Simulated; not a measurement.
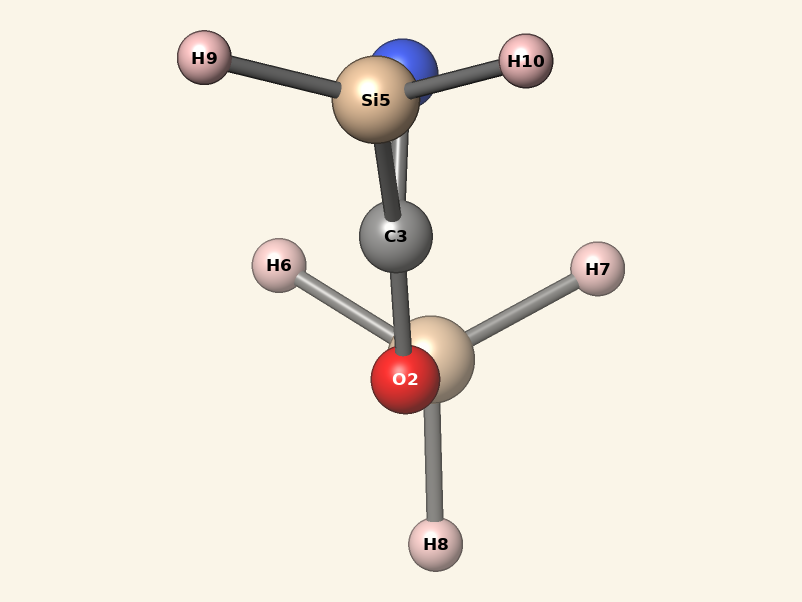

Si1 lies behind O2. The molecule seen nearly along the O2–Si1 bond, O2 in front. Depth is shown by fading: the farther an atom, the more it takes the colour of the background. The computed structure is the end point of a PBE0-D4/def2-TZVP optimisation. No frequency run is at hand to confirm it as a minimum.

What is the torsion angle C3–O2–Si1–H6? The sign is positive where the front bond must turn clockwise to cover the back bond.

−62°, synclinal (gauche).

Cost: the PBE0-D4/def2-TZVP relaxation behind this (10 atoms in its input) took 38 s on 4 threads of Arm Neoverse V1. The host was shared with other jobs. The program was a development build.
